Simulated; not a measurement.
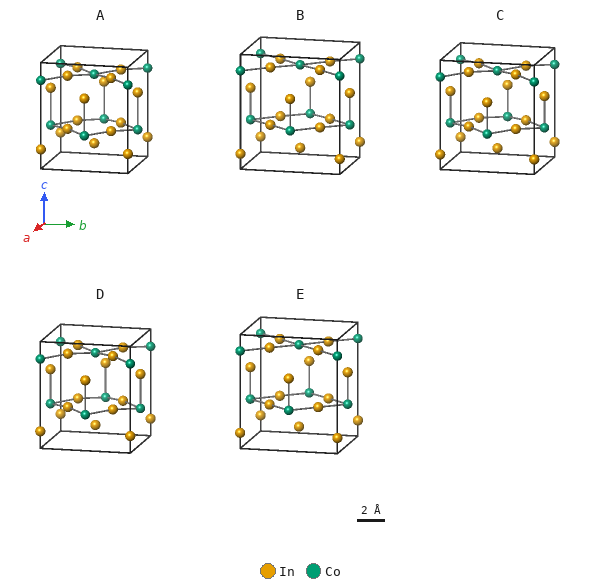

5 geometries from one relaxation of a crystal of In3Co (a generated structure, set up in Fmm2) (coarse preliminary run), in shuffled order. The picture is a ball-and-stick view of the conventional cell (4 times the calculation's cell), seen slightly off an axis. Lengths and directions refer to the drawn axes.

Theory: DFT PBE, scalar-relativistic, plane waves, PAW. Settings: plane-wave cutoff 420 eV; k-point mesh 4 × 4 × 4; occupations gaussian; smearing width 0.1 eV; collinear spin; cell and atoms relaxed; force threshold 0.04 eV/Å; at most 70 steps.

**Order the frames from highest to lowest energy.**

A, D, C, E, B. They are steps 0, 1, 2, 3, 9, at +2.221 eV per cell of the calculation, +0.700 eV per cell of the calculation, +0.135 eV per cell of the calculation, +44.9 meV per cell of the calculation relative to the last. The energy falls by 2.221 eV per cell of the calculation in 7 accepted moves (9 points after the start). The largest force component goes from 4.1 to 0.0036 eV/Å. The pressure goes from 20.59 to −0.02 GPa. At 2 points the geometry stayed and the basis and grid were re-selected for the new cell (energy shift of 32.7 meV per cell of the calculation at most each time). The largest move relative to the cell is that of an In atom, 0.44 Å along −c. Largest moves by element: In 0.44 Å, Co 0.21 Å. The drawn cell changes as follows: a 6.234 → 6.354 Å (+1.9 %), b 6.810 → 7.767 Å (+14.1 %), c 8.254 → 8.923 Å (+8.1 %); the volume changes by +25.7 %. Some distances before and after: In–In 2.678 → 3.222 Å, Co–In 2.892 → 2.471 Å, Co–In 2.311 → 2.509 Å. Bond angles that change, for instance: In–Co–In 94.9° → 101.4°, In–Co–In 84.8° → 78.6°, In–Co–In 173.9° → 178.6°. The space group stays Fmm2 (No. 42). The program noted that the starting moments weren't kept.

Run time: the PBE cell relaxation behind this (4 atoms in its input) took 45 s of wall time on 4 threads of Intel Xeon Platinum 8259CL (Skylake/Cascade Lake), with a peak memory of 0.57 GiB. Launch command: `dft run input.yaml --threads 4 --pin off --max-ram 8192MiB --backend cpu --events-out ev --progress --plain --runs-dir out`. The host was shared with other jobs. The program was a development build.
